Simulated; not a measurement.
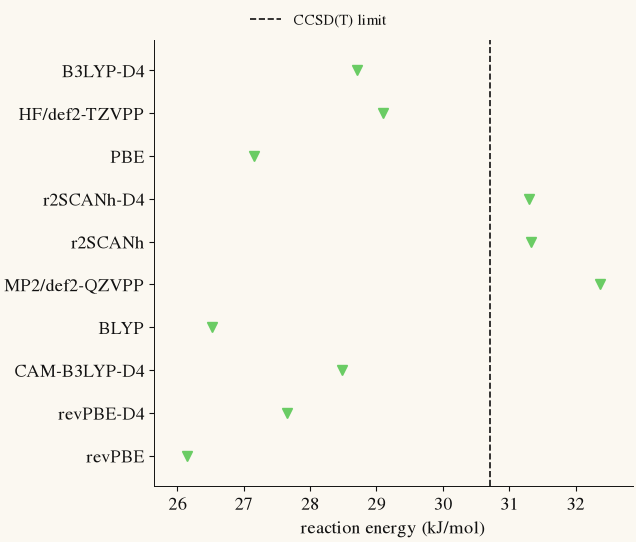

Electronic reaction energy of AlH₂SOCl ([OH][Al]([SH])[Cl]) + GeHSBr ([SH][Ge][Br]) [singlet] → AlH₃S₂O ([OH][Al]([SH])[SH]) + GeBrCl ([Cl][Ge][Br]) [singlet] (SMILES in brackets) at several levels (functionals in def2-TZVPP unless a basis is named), isolated molecules at PBE0-D4 triple-zeta geometries, minima by their frequencies, no zero-point or thermal terms. The line is frozen-core CCSD(T) at the basis limit (MP2 extrapolated from triple and quadruple zeta, plus CCSD(T) less MP2 in a smaller set). No dispersion term is added to PBE, r2SCANh, BLYP and revPBE. The distance of MP2/def2-QZVPP to the limit includes basis error.

Question: What do zero-point energy and temperature add?

Answer: Zero-point change −1.8 kJ/mol; at 298.15 K and 1 bar the CCSD(T) limit plus thermal terms gives an enthalpy of reaction of 30.0 and a free energy of 27.0 kJ/mol (harmonic PBE0-D4 modes, ideal gas).

Question: Give the values.

Answer:
| level | kJ/mol | less CCSD(T) limit |
| --- | --- | --- |
| B3LYP-D4 | 28.7 | −2.0 |
| HF/def2-TZVPP | 29.1 | −1.6 |
| PBE | 27.2 | −3.5 |
| r2SCANh-D4 | 31.3 | 0.6 |
| r2SCANh | 31.3 | 0.6 |
| MP2/def2-QZVPP | 32.4 | 1.7 |
| BLYP | 26.5 | −4.2 |
| CAM-B3LYP-D4 | 28.5 | −2.2 |
| revPBE-D4 | 27.6 | −3.1 |
| revPBE | 26.1 | −4.6 |
| CCSD(T) limit | 30.7 | 0.0 |

Caveats: no scalar relativity up to krypton; outer-core shells are correlated without core-valence functions, which makes the correlated values less sure.
